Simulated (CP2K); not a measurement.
# HS (SMILES [SH]) at UB3LYP/6-31G(d) (spherical functions)

What is the energy change on altering one bond length of HS at UB3LYP/6-31G* (spherical functions)? 

Program for the calculation: CP2K 2026.2.

4 further runs of the same task are left out: 4 that didn't finish.

## 1. The system as given

HS has 2 atoms, charge 0, and is taken as a doublet. SMILES: `[SH]`. The coordinates come from a PBE0-D4/def2-TZVP relaxation.

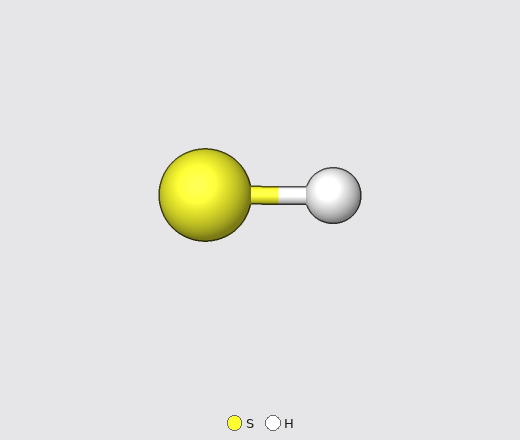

Viewed from a chosen angle; sulfur yellow, hydrogen white.

## 2. The energy at UB3LYP/6-31G(d) (spherical functions)

molecule.inp

```
&GLOBAL
    PROJECT molecule
    RUN_TYPE ENERGY
    PRINT_LEVEL MEDIUM
&END GLOBAL

&FORCE_EVAL
    METHOD QUICKSTEP
    &DFT
        BASIS_SET_FILE_NAME ./6_31gs.basis
        POTENTIAL_FILE_NAME POTENTIAL
        CHARGE 0
        MULTIPLICITY 2
        UKS T
        &QS
            METHOD GAPW
            EPS_DEFAULT 1.0E-10
        &END QS
        &MGRID
            CUTOFF 280
            REL_CUTOFF 50
            NGRIDS 4
        &END MGRID
        &POISSON
            PERIODIC NONE
            POISSON_SOLVER MULTIPOLE
        &END POISSON
        &SCF
            SCF_GUESS ATOMIC
            EPS_SCF 1.0E-05
            MAX_SCF 40
            &OT ON
                MINIMIZER CG
                PRECONDITIONER FULL_ALL
            &END OT
            &OUTER_SCF
                EPS_SCF 1.0E-05
                MAX_SCF 5
            &END OUTER_SCF
        &END SCF
        &XC
            &XC_FUNCTIONAL
                &HYB_GGA_XC_B3LYP
                &END HYB_GGA_XC_B3LYP
            &END XC_FUNCTIONAL
            &HF
                FRACTION 0.2
                &SCREENING
                    EPS_SCHWARZ 1.0E-10
                    SCREEN_ON_INITIAL_P F
                &END SCREENING
                &INTERACTION_POTENTIAL
                    POTENTIAL_TYPE COULOMB
                &END INTERACTION_POTENTIAL
                &MEMORY
                    MAX_MEMORY 1050
                &END MEMORY
            &END HF
        &END XC
        &PRINT
            &MOMENTS
                PERIODIC F
                REFERENCE COM
                MAX_MOMENT 1
            &END MOMENTS
            &MO_CUBES
                NLUMO 2
                NHOMO -1
                WRITE_CUBE F
            &END MO_CUBES
            &LOWDIN ON
            &END LOWDIN
            &HIRSHFELD OFF
            &END HIRSHFELD
            &MO_MOLDEN ON
                NDIGITS 8
                NLUMO 2
            &END MO_MOLDEN
        &END PRINT
    &END DFT
    &SUBSYS
        &CELL
            ABC [angstrom] 8.1 7.4 7.6
            PERIODIC NONE
        &END CELL
        &COORD
            S      0.574560    -0.187810     0.295460
            H     -0.574560     0.187810    -0.295460
        &END COORD
        &TOPOLOGY
            &CENTER_COORDINATES
            &END CENTER_COORDINATES
        &END TOPOLOGY
        &KIND S
            BASIS_SET 6-31Gs
            POTENTIAL ALL
            LEBEDEV_GRID 194
            RADIAL_GRID 100
        &END KIND
        &KIND H
            BASIS_SET 6-31Gs
            POTENTIAL ALL
            LEBEDEV_GRID 194
            RADIAL_GRID 100
        &END KIND
    &END SUBSYS
&END FORCE_EVAL
```

Run with:

```console
$ OMP_NUM_THREADS=1 cp2k.psmp -i molecule.inp > molecule.out 2>&1
```

Output:

```text
CP2K| version string:                                       CP2K version 2026.2
 CP2K| Input file name                                              molecule.inp

 GLOBAL| Basis set file name                                      ./6_31gs.basis
 GLOBAL| Potential file name                                           POTENTIAL
 GLOBAL| Coordinate file name                                      __STD_INPUT__
 GLOBAL| Method name                                                        CP2K
 GLOBAL| Project name                                                   molecule
 GLOBAL| Run type                                                         ENERGY
 GLOBAL| FFT library                                                       FFTW3
 GLOBAL| Diagonalization library                                       ScaLAPACK
 GLOBAL| Global print level                                               MEDIUM
 GLOBAL| Total number of message passing processes                             1
 GLOBAL| Number of threads for this process                                    1
 GLOBAL| CPU model name                                                  UNKNOWN

 CELL| Volume [angstrom^3]:                                           455.544000
 CELL| Vector a [angstrom]:       8.100     0.000     0.000   |a| =     8.100000
 CELL| Vector b [angstrom]:       0.000     7.400     0.000   |b| =     7.400000
 CELL| Vector c [angstrom]:       0.000     0.000     7.600   |c| =     7.600000
 CELL| Angle (b,c), alpha [degree]:                                    90.000000
 CELL| Angle (a,c), beta  [degree]:                                    90.000000
 CELL| Angle (a,b), gamma [degree]:                                    90.000000
 CELL| Numerically orthorhombic:                                             YES
 CELL| Periodicity                                                          NONE

 GENERATE|  Preliminary Number of Bonds generated:                             0
 GENERATE|  Achieved consistency in connectivity generation.

 PW_GRID| Information for grid number                                          1
 PW_GRID| Cutoff [a.u.]                                                     48.5
 PW_GRID| spherical cutoff:                                                   NO
 PW_GRID|   Bounds   1              0      49                Points:          50
 PW_GRID|   Bounds   2              0      49                Points:          50
 PW_GRID|   Bounds   3              0      49                Points:          50
 PW_GRID| Volume element (a.u.^3)  0.2459E-01     Volume (a.u.^3)      3074.1633
 PW_GRID| Grid span                                                    HALFSPACE

 DFT| Spin unrestricted (spin-polarized) Kohn-Sham calculation               UKS
 DFT| Multiplicity                                                             2
 DFT| Number of spin states                                                    2
 DFT| Charge                                                                   0
 DFT| Self-interaction correction (SIC)                                       NO
 DFT| Cutoffs: density                                              1.000000E-10
 DFT|          gradient                                             1.000000E-10
 DFT|          tau                                                  1.000000E-10
 DFT|          cutoff_smoothing_range                               0.000000E+00
 DFT| XC density smoothing                                                  NONE
 DFT| XC derivatives                                                          PW

 FUNCTIONAL| HYB_GGA_XC_B3LYP:
 FUNCTIONAL| {scale=1.000, spin-polarized}

[... 204 lines left out ...]
  Step     Update method      Time    Convergence         Total energy    Change
[... 6 lines left out ...]
  Decoupling Energy:                                               0.0023956799
[... 5 lines left out ...]
  Decoupling Energy:                                               0.0023915089
[... 5 lines left out ...]
  Decoupling Energy:                                               0.0023810744
[... 5 lines left out ...]
  Decoupling Energy:                                               0.0017279940
[... 5 lines left out ...]
  Decoupling Energy:                                               0.0009922840
[... 5 lines left out ...]
  Decoupling Energy:                                               0.0001126579
[... 5 lines left out ...]
  Decoupling Energy:                                               0.0000034239
[... 5 lines left out ...]
  Decoupling Energy:                                               0.0000897207
[... 5 lines left out ...]
  Decoupling Energy:                                               0.0001063360
[... 5 lines left out ...]
  Decoupling Energy:                                               0.0000675896
[... 5 lines left out ...]
  Decoupling Energy:                                               0.0000521660
[... 5 lines left out ...]
  Decoupling Energy:                                               0.0000118515
[... 5 lines left out ...]
  Decoupling Energy:                                               0.0000106662
[... 5 lines left out ...]
  Decoupling Energy:                                               0.0000091458
[... 5 lines left out ...]
  Decoupling Energy:                                               0.0000042481
[... 5 lines left out ...]
  Decoupling Energy:                                               0.0000002697
[... 5 lines left out ...]
  Decoupling Energy:                                               0.0000001650
[... 5 lines left out ...]
  Decoupling Energy:                                               0.0000019774
[... 5 lines left out ...]
  Decoupling Energy:                                               0.0000035519
[... 5 lines left out ...]
  Decoupling Energy:                                               0.0000072640
[... 5 lines left out ...]
  Decoupling Energy:                                               0.0000078181
[... 5 lines left out ...]
  Decoupling Energy:                                               0.0000074102
[... 5 lines left out ...]
  Decoupling Energy:                                               0.0000071831
[... 5 lines left out ...]
  Decoupling Energy:                                               0.0000067908
[... 5 lines left out ...]
  Decoupling Energy:                                               0.0000063601
[... 5 lines left out ...]
  Decoupling Energy:                                               0.0000061042
[... 16 lines left out ...]
  Hartree energy:                                              37.06561064339577
[... 6 lines left out ...]
  Total energy:                                              -398.73711480339904
[... 14 lines left out ...]
  Decoupling Energy:                                               0.0000061130
[... 5 lines left out ...]
  Decoupling Energy:                                               0.0000062959
[... 5 lines left out ...]
  Decoupling Energy:                                               0.0000066562
[... 5 lines left out ...]
  Decoupling Energy:                                               0.0000066687
[... 5 lines left out ...]
  Decoupling Energy:                                               0.0000064539
[... 5 lines left out ...]
  Decoupling Energy:                                               0.0000065765
[... 5 lines left out ...]
  Decoupling Energy:                                               0.0000066110
[... 2 lines left out ...]
  *** SCF run converged in    10 steps ***

  Electronic density on regular grids:         -7.8664735642        9.1335264358
  Core density on regular grids:               17.0000000000        0.0000000000
  Hard and soft densities (Lebedev):          -18.5684614483       -9.4349353137
  Total Rho_soft + Rho1_hard - Rho1_soft      -16.9999996988
  Total charge density (r-space):               0.0000003012
  Total Rho_soft + Rho0_soft (g-space):        -0.0000005619

  Overlap energy of the core charge distribution:               0.00000028900332
  Self energy of the core charge distribution:               -173.35396608770944
  Core Hamiltonian energy:                                   -227.87214747441152
  Hartree energy:                                              37.06552016484459
  Exchange-correlation energy:                                 -2.52369093593277
  Hartree-Fock Exchange energy:                                -5.07216670258483

  GAPW| Exc from hard and soft atomic rho1:                   -18.44303271995242
  GAPW| local Eh = 1 center integrals:                         -8.53767367893515

  Total energy:                                              -398.73715714567822

  outer SCF iter =    2 RMS gradient =   0.77E-05 energy =       -398.7371571457
  outer SCF loop converged in   2 iterations or   98 steps

  Using OT eigensolver for additional unoccupied orbitals spin            1
  Lowest Eigenvalues of the unoccupied subspace spin            1
 -----------------------------------------------------
 OT| Eigensolver reached convergence in 115 iterations
       0.03338670      0.27465573

  Using OT eigensolver for additional unoccupied orbitals spin            2
  Lowest Eigenvalues of the unoccupied subspace spin            2
 -----------------------------------------------------
 OT| Eigensolver reached convergence in 91 iterations
      -0.17671385      0.04413413

 MO_MOLDEN| Writing      2 unoccupied orbitals to molden file

  Integrated spin density:                                          1.0000002760
  Integrated absolute spin density:                                 1.0412826203
  Ideal and single determinant S**2 :                    0.750000       0.752424

 !-----------------------------------------------------------------------------!
                     Mulliken Population Analysis

 #  Atom  Element  Kind  Atomic population (alpha,beta) Net charge  Spin moment
       1     S        1         8.568484     7.539692    -0.108176     1.028792
       2     H        2         0.431516     0.460308     0.108176    -0.028792
 # Total charge and spin        9.000000     8.000000    -0.000000     1.000000

 !-----------------------------------------------------------------------------!

 LOWDIN POPULATION ANALYSIS

 #  Atom  Element  Kind  Atomic population (alpha,beta) Net charge  Spin moment
       1     S        1         8.564324     7.546382    -0.110706     1.017943
       2     H        2         0.435676     0.453618     0.110706    -0.017943
 # Total charge and spin        9.000000     8.000000    -0.000000     1.000000

 ELECTRIC/MAGNETIC MOMENTS
  Reference Point [Bohr]              8.67297198      6.65870986      7.70526563
  Charges
    Electronic=    -17.00000000    Core=    17.00000000    Total=    -0.00000000
  Dipoles are based on the traditional operator.
  Dipole moment [Debye]
    X= -0.9229936E+00 Y=  0.3033646E+00 Z= -0.4763532E+00  Total=      1.0820627

  Eigenvalues of the occupied subspace spin            1
 ---------------------------------------------
     -88.88886275     -7.96667009     -5.93708594     -5.92727239
      -5.91789146     -0.73963738     -0.41390129     -0.31989111
      -0.27202925
 Fermi Energy [eV] :   -7.402292

  Eigenvalues of the occupied subspace spin            2
 ---------------------------------------------
     -88.88330904     -7.96113903     -5.92392575     -5.91911921
      -5.91458081     -0.70010883     -0.40011782     -0.25753908
 Fermi Energy [eV] :   -7.007995

  Using OT eigensolver for additional unoccupied orbitals spin            1
  Lowest Eigenvalues of the unoccupied subspace spin            1
 -----------------------------------------------------
 OT| Eigensolver reached convergence in 115 iterations
       0.03338670      0.27465573

  Using OT eigensolver for additional unoccupied orbitals spin            2
  Lowest Eigenvalues of the unoccupied subspace spin            2
 -----------------------------------------------------
 OT| Eigensolver reached convergence in 91 iterations
      -0.17671385      0.04413413

 HOMO - LUMO gap [eV] :    8.310791
 HOMO - LUMO gap [eV] :    2.199366

 ENERGY| Total FORCE_EVAL ( QS ) energy [hartree]           -398.737157145678225

 MEMORY| Estimated peak process memory [MiB]                                 396

 -------------------------------------------------------------------------------
 ----                             MULTIGRID INFO                            ----
 -------------------------------------------------------------------------------
 count for grid        1:           3646          cutoff [a.u.]          140.00
 count for grid        2:            278          cutoff [a.u.]           46.67
 count for grid        3:             98          cutoff [a.u.]           15.56
 count for grid        4:             12          cutoff [a.u.]            5.19
 total gridlevel count  :           4034

 -------------------------------------------------------------------------------
 -                                                                             -
 -                                T I M I N G                                  -
 -                                                                             -
 -------------------------------------------------------------------------------
 SUBROUTINE                       CALLS  ASD         SELF TIME        TOTAL TIME
                                MAXIMUM       AVERAGE  MAXIMUM  AVERAGE  MAXIMUM
 CP2K                                 1  1.0    0.007    0.007   84.970   84.970
 qs_energies                          1  2.0    0.000    0.000   84.802   84.802
 scf_env_do_scf                       1  3.0    0.000    0.000   83.076   83.076
 scf_env_do_scf_inner_loop           98  4.0    0.008    0.008   80.544   80.544
 qs_ks_update_qs_env                100  5.0    0.001    0.001   76.032   76.032
 rebuild_ks_matrix                   98  6.0    0.000    0.000   76.028   76.028
 qs_ks_build_kohn_sham_matrix        98  7.0    0.012    0.012   76.027   76.027
 qs_vxc_create                       98  8.0    0.001    0.001   53.482   53.482
 xc_rho_set_and_dset_create          98 10.0    0.373    0.373   47.225   47.225
 xc_functional_eval                 490 10.2    0.003    0.003   47.053   47.053
 libxc_lsd_eval                     490 11.2   47.043   47.043   47.050   47.050
 xc_vxc_pw_create                    50  9.0    0.225    0.225   32.780   32.780
 xc_exc_calc                         48  9.0    0.073    0.073   20.701   20.701
 fft_wrap_pw1pw2                   2526 10.1    0.031    0.031   20.040   20.040
 fft_wrap_pw1pw2_140               1632 11.7    0.110    0.110   19.344   19.344
 -------------------------------------------------------------------------------

 -------------------------------------------------------------------------------
```

Wall time 85 s (1 thread of Arm Neoverse V1, shared host); peak memory 0.39 GiB.

[end of part 1 of 2]
